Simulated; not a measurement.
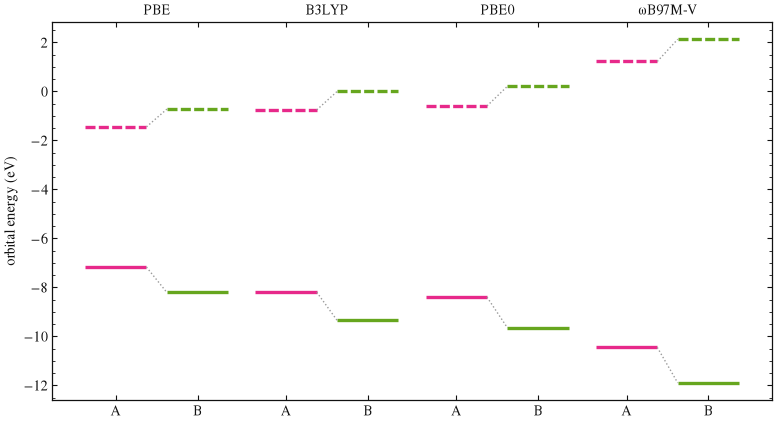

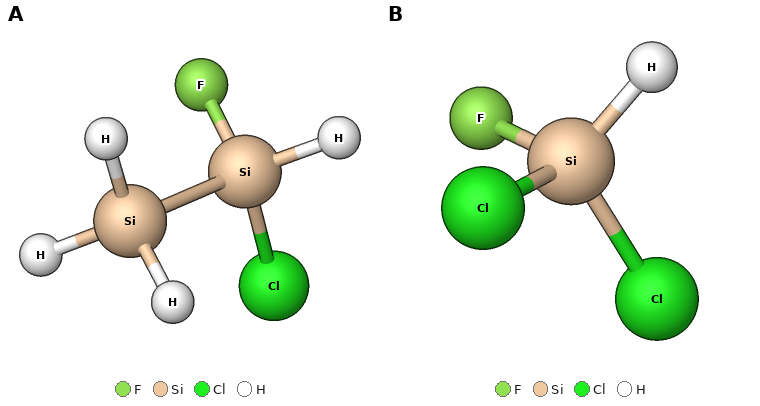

One change: A, Si₂H₄ClF (SMILES F[Si@@H]([SiH3])Cl), becomes B, SiHCl₂F (SMILES F[SiH](Cl)Cl). SiH₃ on Si is replaced by Cl. HOMO (solid) and LUMO (dashed) computed in def2-TZVPP at PBE0-D4/def2-TZVP geometries, both minima by their frequencies, gas phase. Empty levels above zero depend strongly on the basis.

What does the change do to HOMO and LUMO?

PBE: the HOMO falls by 1.04 eV, the LUMO rises by 0.73 eV, and the separation goes from 5.72 to 7.49 eV. B3LYP: the HOMO falls by 1.16 eV, the LUMO rises by 0.76 eV, and the separation goes from 7.44 to 9.36 eV. PBE0: the HOMO falls by 1.26 eV, the LUMO rises by 0.81 eV, and the separation goes from 7.81 to 9.87 eV. ωB97M-V: the HOMO falls by 1.45 eV, the LUMO rises by 0.91 eV, and the separation goes from 11.68 to 14.03 eV.

Do the functionals agree on the effect?

They agree on the direction for both levels; the HOMO shift lies between −1.45 and −1.04 eV and the LUMO shift between 0.73 and 0.91 eV, while the separations themselves differ by up to 6.5 eV between functionals.
